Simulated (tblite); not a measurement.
**C5H6O (SMILES C#CCOC=C): GFN2-xTB**

What is the electronic atomisation energy of C5H6O at GFN2-xTB? 

Program for the calculation: tblite 0.8.0.

8 further runs of the same task are left out: 8 set aside as unsound or not needed.

### Step 1. The system as given

The species is C5H6O (12 atoms), meant as a singlet with charge 0. As SMILES, `C#CCOC=C`. Geometry: optimised at GFN2-xTB. This is one conformer, not always the lowest.

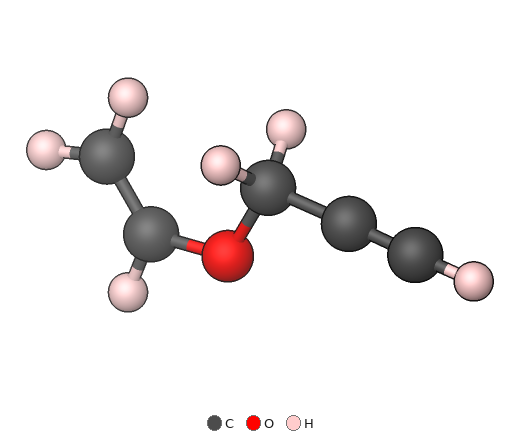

Viewed from a chosen angle; carbon dark grey, oxygen red, hydrogen pink.

### Step 2. The harmonic vibrations at GFN2-xTB

input.xyz reads:

```xyz
12

C     -2.360703     2.105916     0.531022
C     -1.530942     1.244981     0.499286
C     -0.515533     0.211019     0.435531
O      0.220634     0.359455    -0.767940
C      1.215711    -0.524780    -0.994768
C      1.616954    -1.536617    -0.241056
H     -3.093184     2.855488     0.572402
H      0.154991     0.303149     1.304255
H     -0.998660    -0.778164     0.465213
H      1.687523    -0.293906    -1.940797
H      2.432841    -2.153794    -0.565967
H      1.170368    -1.792847     0.702918
```

xtb_job.py reads:

```python
"""GFN2-xTB harmonic vibrations"""
import json
import numpy as np
from tblite.interface import Calculator
from tblite.interface import symbols_to_numbers
from ase.data import atomic_masses

symbols = list(map(str, np.loadtxt("input.xyz", skiprows=2, usecols=0, dtype=str, ndmin=1)))
numbers = np.array(symbols_to_numbers(symbols))
positions = np.loadtxt("input.xyz", skiprows=2, usecols=(1, 2, 3), ndmin=2) / 0.529177210903

calculator = Calculator("GFN2-xTB", numbers, positions, charge=0, uhf=0)
calculator.set("verbosity", 0)
calculator.set("accuracy", 0.01)
res = calculator.singlepoint()
h = 0.005  # bohr
n = positions.size
H, D = np.zeros((n, n)), np.zeros((n, 3))
for a in range(n):
    g, d = [], []
    for sign in (1, -1):
        x = positions.ravel().copy()
        x[a] += sign * h
        calculator.update(x.reshape(-1, 3))
        y = calculator.singlepoint()
        g.append(y.get('gradient').ravel())
        d.append(y.get('dipole'))
    H[a], D[a] = (g[0] - g[1]) / (2 * h), (d[0] - d[1]) / (2 * h)
mass = np.repeat(atomic_masses[numbers], 3)
H = (H + H.T) / 2 / np.sqrt(np.outer(mass, mass))
# project out translations and rotations
com = positions - atomic_masses[numbers] @ positions / atomic_masses[numbers].sum()
T = [np.tile(v, len(numbers)) for v in np.eye(3)] + [np.cross(com, v).ravel() for v in np.eye(3)]
U, sv, _ = np.linalg.svd((np.array(T) * np.sqrt(mass)).T)
Q = U[:, (sv > 1e-3 * sv.max()).sum():]
w, V = np.linalg.eigh(Q.T @ H @ Q)
freq = np.sign(w) * np.sqrt(np.abs(w)) * 5140.487
inten = (((Q @ V).T / np.sqrt(mass)) @ D) ** 2
inten = inten.sum(axis=1) * 974.88
print(f"E = {res.get('energy'):.8f} Eh, max gradient {np.abs(res.get('gradient')).max():.2e} Eh/bohr")
print("mode   frequency/cm^-1   IR/(km/mol)")
for i, (v, s) in enumerate(zip(freq, inten), 1):
    print(f"{i:4d} {v:14.2f} {s:14.3f}")
zpe = freq[freq > 0].sum() / 2 / 219474.63
print(f"imaginary modes: {(freq < -10).sum()}, zero-point energy {zpe:.6f} Eh = {zpe * 2625.4996:.4f} kJ/mol")
out = {k: np.asarray(res.get(k)).tolist() for k in ("energy", "gradient", "charges", "dipole", "orbital-energies", "orbital-occupations")}
out.update(symbols=symbols, positions=(positions * 0.529177210903).tolist(), frequencies=freq.tolist(), intensities=inten.tolist(), zpe=zpe)
json.dump(out, open("results.json", "w"))
```

Run with:

```
$ python xtb_job.py
```

The program printed:

```text
E = -17.71429091 Eh, max gradient 2.69e-05 Eh/bohr
mode   frequency/cm^-1   IR/(km/mol)
   1          65.32          0.069
   2         134.21          0.178
   3         235.40          8.132
   4         263.12          1.212
   5         299.64          1.409
   6         451.01          1.479
   7         578.93          0.956
   8         638.18         31.234
   9         650.95          0.008
  10         671.81         12.883
  11         825.03         20.372
  12         968.41         10.688
  13         973.96          2.628
  14         985.27         58.909
  15         996.99         14.505
  16        1039.59         10.268
  17        1169.05        152.165
  18        1183.50          4.535
  19        1279.08          1.080
  20        1317.33         11.388
  21        1407.42         17.273
  22        1444.90          6.206
  23        1706.63        218.483
  24        2294.13          5.043
  25        2839.94         36.986
  26        2868.10         25.669
  27        3065.58         23.782
  28        3128.98         18.377
  29        3161.14         34.810
  30        3398.98          7.953
imaginary modes: 0, zero-point energy 0.091224 Eh = 239.5078 kJ/mol
```

Wall time 0.8 s (1 thread of Intel Xeon at 2.50GHz (Skylake/Cascade Lake), shared host).

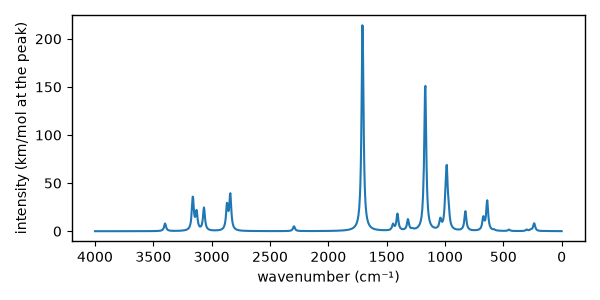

Harmonic infrared spectrum, unscaled, lines broadened by 10 cm⁻¹.

### Step 3. The C atom: the energy at GFN2-xTB

xtb_job.py reads:

```python
# GFN2-xTB single point with ASE
import json
import numpy as np
from ase import Atoms
from ase.units import Bohr
from tblite.ase import TBLite
from ase.units import kcal, mol as mol_
from ase.units import Debye

molecule = Atoms(["C"], positions=Bohr * np.array([
    [0.000000, 0.000000, 0.000000],
]))
start = molecule.get_positions()

molecule.calc = TBLite(
    method="GFN2-xTB",
    multiplicity=3,
    accuracy=0.1,
    spin_polarization=1.0,
)
print(f"Energy: {molecule.get_potential_energy() / (kcal / mol_):.6f} kcal/mol")
print(f"Dipole: {np.linalg.norm(molecule.get_dipole_moment()) / Debye:.4f} D")
print("Charges:", np.round(molecule.get_charges(), 4))
json.dump(dict(energy=molecule.get_potential_energy(), forces=molecule.get_forces().tolist(), dipole=molecule.get_dipole_moment().tolist(), charges=molecule.get_charges().tolist(),
               symbols=molecule.get_chemical_symbols(), start=start.tolist(), final=molecule.positions.tolist()), open("results.json", "w"))
```

Run with:

```
$ python xtb_job.py
```

The program printed:

```text
------------------------------------------------------------
  cycle        total energy    energy error   density error
------------------------------------------------------------
      1     -1.838646372474  -1.8386464E+00   5.2223297E-01
      2     -1.838646372474   0.0000000E+00   3.1333978E-01
      3     -1.838646372474   1.9761970E-14   1.8798507E-05
      4     -1.838646372474   0.0000000E+00   8.7984014E-14
------------------------------------------------------------

 total:                                   0.001 sec
Energy: -1153.768018 kcal/mol
Dipole: 0.0000 D
Charges: [0.]
```

Run time: 0.53 s. Hardware: 1 thread of Intel Xeon at 2.50GHz (Skylake/Cascade Lake), shared host.

### Step 4. The H atom: the energy at GFN2-xTB

molecule.xyz reads:

```xyz
1

H      0.000000     0.000000     0.000000
```

calc.py reads:

```python
import json
import numpy as np
from tblite.interface import Calculator
from tblite.interface import symbols_to_numbers

symbols = list(map(str, np.loadtxt("molecule.xyz", skiprows=2, usecols=0, dtype=str, ndmin=1)))
numbers = np.array(symbols_to_numbers(symbols))
positions = np.loadtxt("molecule.xyz", skiprows=2, usecols=(1, 2, 3), ndmin=2) / 0.52917721

calc = Calculator("GFN2-xTB", numbers, positions, charge=0, uhf=1)
calc.set("accuracy", 0.1)
calc.add("spin-polarization", 1.0)
res = calc.singlepoint()

print(f"Energy: {res.get('energy') * 2625.4996:.8f} kJ/mol")
eps = np.atleast_2d(res.get("orbital-energies")) * 27.211386
occ = np.atleast_2d(res.get("orbital-occupations"))
filled = occ.sum(axis=0) if eps.shape[0] == 1 else occ[0]
homo = np.nonzero(filled > 0.5)[0].max()
print("  MO   occupation   energy/eV")
for i in range(max(0, homo - 4), min(eps.shape[1], homo + 5)):
    print(f"{i + 1:4d} {filled[i]:10.4f} {eps[0, i]:12.4f}")
mu = res.get("dipole") * 2.541746
print(f"Dipole moment: {np.linalg.norm(mu):.4f} D, components " + " ".join(f"{c:.4f}" for c in mu))
q = res.get("charges")
print("Charges:", " ".join(f"{s}{i + 1}={c:+.4f}" for i, (s, c) in enumerate(zip(symbols, q))))
out = {k: np.asarray(res.get(k)).tolist() for k in ("energy", "gradient", "charges", "dipole", "orbital-energies", "orbital-occupations")}
out.update(symbols=symbols, positions=(positions * 0.529177210903).tolist())
json.dump(out, open("results.json", "w"))
```

Run the same way, it converges to -0.42930 Eh (log not shown).

### Step 5. The O atom: a single-point energy at GFN2-xTB

run.py reads:

```python
import json
import numpy as np
from tblite.interface import Calculator
from tblite.interface import symbols_to_numbers

geometry = """
O      0.000000     0.000000     0.000000
"""
lines = [l.split() for l in geometry.strip().splitlines()]
symbols = [l[0] for l in lines]
numbers = np.array(symbols_to_numbers(symbols))
positions = np.array([l[1:4] for l in lines], float) / 0.529177210903

calculator = Calculator("GFN2-xTB", numbers, positions, charge=0, uhf=2)
calculator.set("verbosity", 0)
calculator.set("accuracy", 0.1)
calculator.add("spin-polarization", 1.0)
sp = calculator.singlepoint()

print(f"Total energy: {sp.get('energy'):.8f} Eh")
eps = np.atleast_2d(sp.get("orbital-energies")) * 27.211386
occ = np.atleast_2d(sp.get("orbital-occupations"))
filled = occ.sum(axis=0) if eps.shape[0] == 1 else occ[0]
homo = np.nonzero(filled > 0.5)[0].max()
print(f"HOMO {eps[0, homo]:.4f} eV")
if homo + 1 < eps.shape[1]:
    print(f"LUMO {eps[0, homo + 1]:.4f} eV, gap {eps[0, homo + 1] - eps[0, homo]:.4f} eV")
mu = sp.get("dipole") * 2.541746
print(f"dipole: {np.linalg.norm(mu):.4f} D, components " + " ".join(f"{c:.4f}" for c in mu))
q = sp.get("charges")
print("Charges:", " ".join(f"{s}{i + 1}={c:+.4f}" for i, (s, c) in enumerate(zip(symbols, q))))
out = {k: np.asarray(sp.get(k)).tolist() for k in ("energy", "gradient", "charges", "dipole", "orbital-energies", "orbital-occupations")}
out.update(symbols=symbols, positions=(positions * 0.529177210903).tolist())
json.dump(out, open("results.json", "w"))
```

Run the same way, it converges to -3.82331 Eh (log not shown).

### Step 6. What came out

At GFN2-xTB:

```
                                     quantity         value
                       molecule: total energy  -17.71429 Eh
                      molecule: dipole moment        1.17 D
                        molecule: HOMO energy     -10.42 eV
                        molecule: LUMO energy      -5.19 eV
                      molecule: HOMO–LUMO gap       5.23 eV
           molecule: largest force on an atom    0.002 eV/Å
         molecule: lowest harmonic wavenumber       65 cm⁻¹
        molecule: highest harmonic wavenumber     3399 cm⁻¹
                  molecule: zero-point energy  239.5 kJ/mol
                         C atom: total energy   -1.83865 Eh
                        C atom: dipole moment        0.00 D
             C atom: largest force on an atom    0.000 eV/Å
                         H atom: total energy   -0.42930 Eh
                        H atom: dipole moment        0.00 D
H atom: HOMO energy (as the program lists it)     -12.66 eV
             H atom: largest force on an atom    0.000 eV/Å
                         O atom: total energy   -3.82331 Eh
                        O atom: dipole moment        0.00 D
O atom: HOMO energy (as the program lists it)     -17.02 eV
             O atom: largest force on an atom    0.000 eV/Å
                electronic atomisation energy     57.742 eV
```

In words: Taking the molecule apart into free atoms costs 57.74 eV (1332 kcal/mol), before zero-point energy and without spin-orbit coupling. Tight-binding and semi-empirical models aren't fitted to free atoms, so this value can be far from the true one. All 30 modes (molecule) are real, so the shape is a minimum at this level. Mulliken charges (molecule) run from -0.26 on O4 to +0.10 on C5.
